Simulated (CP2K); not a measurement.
**C3H4Cl (SMILES C=C[CH]Cl): GFN1-xTB**

Aim: the vertical doublet–quartet gap of C3H4Cl at GFN1-xTB, from 2 runs. 

The results are computed with CP2K 2026.2.

2 further runs of the same task are left out: 2 set aside as unsound or not needed.

## Step 1: Starting point

C3H4Cl has 8 atoms, charge 0, and is taken as a doublet. As SMILES, `C=C[CH]Cl`. Geometry: relaxed at GFN2-xTB.

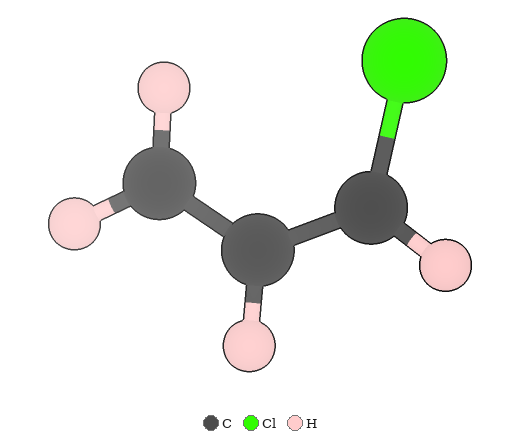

Viewed from a chosen angle; carbon dark grey, chlorine green, hydrogen pink.

## Step 2: Energy and forces at GFN1-xTB

Contents of molecule.pdb:

```
HETATM    1 C    MOL A   1      -0.152   1.225  -0.145  1.00  0.00           C
HETATM    2 C    MOL A   1       0.223   0.074   0.484  1.00  0.00           C
HETATM    3 C    MOL A   1       0.078  -1.209  -0.009  1.00  0.00           C
HETATM    4 Cl   MOL A   1      -0.615  -1.539  -1.527  1.00  0.00          CL
HETATM    5 H    MOL A   1      -0.610   1.205  -1.118  1.00  0.00           H
HETATM    6 H    MOL A   1      -0.002   2.184   0.315  1.00  0.00           H
HETATM    7 H    MOL A   1       0.682   0.140   1.462  1.00  0.00           H
HETATM    8 H    MOL A   1       0.395  -2.081   0.538  1.00  0.00           H
END
```

Contents of gas.inp:

```
&GLOBAL
 PROJECT_NAME gas
 RUN_TYPE ENERGY_FORCE
 PRINT_LEVEL MEDIUM
&END GLOBAL

&FORCE_EVAL
 METHOD QUICKSTEP
 &DFT
  CHARGE 0
  MULTIPLICITY 2
  UKS T
  &QS
   METHOD XTB
   EPS_DEFAULT 1.0E-10
   &XTB
    GFN_TYPE 1
    CHECK_ATOMIC_CHARGES F
   &END XTB
  &END QS
  # no periodic images
  &POISSON
   PERIODIC NONE
   POISSON_SOLVER ANALYTIC
  &END POISSON
  # self-consistent field
  &SCF
   SCF_GUESS ATOMIC
   EPS_SCF 1.0E-07
   MAX_SCF 50
   &OT ON
    MINIMIZER DIIS
    PRECONDITIONER FULL_SINGLE_INVERSE
   &END OT
   &OUTER_SCF
    EPS_SCF 1.0E-07
    MAX_SCF 10
   &END OUTER_SCF
  &END SCF
  &PRINT
   &MOMENTS
    PERIODIC F
    REFERENCE COM
    MAX_MOMENT 1
   &END MOMENTS
   &MO_CUBES
    NLUMO 5
    NHOMO -1
    WRITE_CUBE F
   &END MO_CUBES
   &HIRSHFELD OFF
   &END HIRSHFELD
  &END PRINT
 &END DFT
 # atoms, cell and kinds
 &SUBSYS
  &CELL
   ABC [angstrom] 11.3 14.3 13
   PERIODIC NONE
  &END CELL
  &TOPOLOGY
   COORD_FILE_NAME molecule.pdb
   COORD_FILE_FORMAT PDB
   CONN_FILE_FORMAT OFF
   &CENTER_COORDINATES
   &END CENTER_COORDINATES
  &END TOPOLOGY
 &END SUBSYS
 &PRINT
  &FORCES ON
  &END FORCES
 &END PRINT
&END FORCE_EVAL
```

Started as:

```bash
$ OMP_NUM_THREADS=1 cp2k.psmp gas.inp > gas.out
```

The log of the run:

```text
CP2K| version string:                                       CP2K version 2026.2
[...]
 GLOBAL| Method name                                                        CP2K
[...]
 GLOBAL| Run type                                                   ENERGY_FORCE
[...]
                             - Atoms:                                          8
[...]
                             - Spherical basis functions:                     29
[...]
 Number of electrons:                                                         12
[...]
     1 OT DIIS     0.80E-01    0.0     0.01339188       -12.6562328819 -1.27E+01
[...]
    16 OT DIIS     0.80E-01    0.0     0.00000005       -12.6636254478 -1.51E-12
  *** SCF run converged in    16 steps ***
[...]
 TB_DIPOLE| Moment [Debye]          0.33136300      -0.01935281       0.70017653
 TB_DIPOLE| Derivative [a.u.]       0.00000000       0.00000000       0.00000000
[...]
 ENERGY| Total FORCE_EVAL ( QS ) energy [hartree]            -12.663625447806830
 FORCES| Atomic forces [hartree/bohr]
 FORCES|   Atom     x               y               z               |f|
 FORCES|      1  4.87021399E-05 -8.22352989E-04  1.50946553E-04   8.37508925E-04
 FORCES|      2  8.42285419E-04 -2.38828585E-03  1.10828138E-03   2.76435194E-03
 FORCES|      3 -1.54612370E-03 -3.35786069E-04 -3.33431410E-03   3.69065053E-03
 FORCES|      4 -9.10945019E-04 -1.43267788E-04 -1.90395545E-03   2.11551243E-03
 FORCES|      5 -1.52231432E-03  5.27120649E-04 -3.11377176E-03   3.50583395E-03
 FORCES|      6  3.02203343E-04  3.11118390E-03  9.74564816E-04   3.27422795E-03
 FORCES|      7  1.43242169E-03  8.89547204E-04  3.40064111E-03   3.79571945E-03
 FORCES|      8  1.35377044E-03 -8.38159049E-04  2.71760745E-03   3.14969764E-03
 FORCES| Sum     8.99887803E-17 -1.56125113E-17  1.24466409E-16
 FORCES| Total atomic force                                       1.54381405E-16
[...]
```

Run time: 0.5 s. Hardware: 1 thread of Arm Neoverse V2, shared host.

## Step 3: The quartet, same level

molecule.pdb is that of step 2.

Contents of calc.inp:

```
&GLOBAL
  PROJECT calc
  RUN_TYPE ENERGY_FORCE
  PRINT_LEVEL MEDIUM
&END

&FORCE_EVAL
  METHOD QUICKSTEP
  &DFT
    CHARGE 0
    MULTIPLICITY 4
    UKS T
    &QS
      METHOD XTB
      EPS_DEFAULT 1.0E-10
      &XTB
        GFN_TYPE 1
        CHECK_ATOMIC_CHARGES F
      &END
    &END
    ! no periodic images
    &POISSON
      PERIODIC NONE
      POISSON_SOLVER ANALYTIC
    &END
    ! self-consistent field
    &SCF
      SCF_GUESS ATOMIC
      EPS_SCF 1.0E-07
      MAX_SCF 30
      &OT ON
        MINIMIZER DIIS
        PRECONDITIONER FULL_SINGLE_INVERSE
      &END
      &OUTER_SCF
        EPS_SCF 1.0E-07
        MAX_SCF 10
      &END
    &END
    ! extra output
    &PRINT
      &MOMENTS
        PERIODIC F
        REFERENCE COM
        MAX_MOMENT 1
      &END
      &MO_CUBES
        NLUMO 5
        NHOMO -1
        WRITE_CUBE F
      &END
      &HIRSHFELD OFF
      &END
    &END
  &END
  ! atoms, cell and kinds
  &SUBSYS
    &CELL
      ABC [angstrom] 11.3 14.3 13
      PERIODIC NONE
    &END
    &TOPOLOGY
      COORD_FILE_NAME molecule.pdb
      COORD_FILE_FORMAT PDB
      CONN_FILE_FORMAT OFF
      &CENTER_COORDINATES
      &END
    &END
  &END
  &PRINT
    &FORCES ON
    &END
  &END
&END
```

Started as:

```bash
$ OMP_NUM_THREADS=1 cp2k.psmp -i calc.inp -o calc.out
```

The log of the run:

```text
CP2K| version string:                                       CP2K version 2026.2
[...]
 GLOBAL| Method name                                                        CP2K
[...]
 GLOBAL| Run type                                                   ENERGY_FORCE
[...]
                             - Atoms:                                          8
[...]
                             - Spherical basis functions:                     29
[...]
 Number of electrons:                                                         13
[...]
     1 OT DIIS     0.80E-01    0.0     0.00503508       -12.4150791173 -1.24E+01
[...]
     5 OT DIIS     0.80E-01    0.0     0.00000008       -12.4166660046 -7.03E-12
  *** SCF run converged in     5 steps ***
[...]
 TB_DIPOLE| Moment [Debye]         -0.06246713      -0.55615105      -0.21299574
 TB_DIPOLE| Derivative [a.u.]       0.00000000       0.00000000       0.00000000
[...]
 ENERGY| Total FORCE_EVAL ( QS ) energy [hartree]            -12.416666004590420
 FORCES| Atomic forces [hartree/bohr]
 FORCES|   Atom     x               y               z               |f|
 FORCES|      1 -4.38680410E-02  1.28353500E-01 -7.45103769E-02   1.54760532E-01
 FORCES|      2  5.63928010E-02 -3.03014435E-02  1.15461378E-01   1.32021420E-01
 FORCES|      3 -1.68559838E-02 -1.06258079E-01 -5.06232503E-02   1.18901712E-01
 FORCES|      4  3.13827647E-03  4.30510836E-03  7.03814358E-03   8.82712877E-03
 FORCES|      5 -1.57543215E-03  8.75620017E-04 -3.37809272E-03   3.82886501E-03
 FORCES|      6  1.10297525E-04  3.31657260E-03  9.33733419E-04   3.44727102E-03
 FORCES|      7  1.59068171E-03  6.48766253E-04  2.95931720E-03   3.42180131E-03
 FORCES|      8  1.06740031E-03 -9.40044453E-04  2.11914772E-03   2.55221748E-03
 FORCES| Sum    -8.08814821E-17 -5.81132364E-17  3.76001313E-16
 FORCES| Total atomic force                                       3.88967801E-16
[...]
```

Run time: 0.68 s. Hardware: 1 thread of Arm Neoverse V2, shared host.

## Step 4: What came out

At GFN1-xTB:

| quantity | value |
| --- | --- |
| doublet: total energy | -12.66363 Eh |
| doublet: dipole moment (from atomic charges alone) | 0.77 D |
| doublet: HOMO energy (highest over α and β) | -9.70 eV |
| doublet: dispersion energy | -6.49 kJ/mol |
| doublet: largest force on an atom | 0.195 eV/Å |
| quartet: total energy | -12.41667 Eh |
| quartet: dipole moment (from atomic charges alone) | 0.60 D |
| quartet: HOMO energy (highest over α and β) | -5.42 eV |
| quartet: dispersion energy | -6.49 kJ/mol |
| quartet: largest force on an atom | 7.958 eV/Å |
| vertical energy of the quartet above the doublet | 6.720 eV |

In words: The method runs without spin polarisation, so open shells lack the exchange term that lowers high spin: such gaps come out too high and can have the wrong sign. At this shape the quartet lies 6.72 eV (155 kcal/mol) above the doublet. The dipole (doublet) comes from point charges on the atoms alone, without atomic dipoles, so it is partial. The dipole (quartet) comes from point charges on the atoms alone, without atomic dipoles, so it is partial.
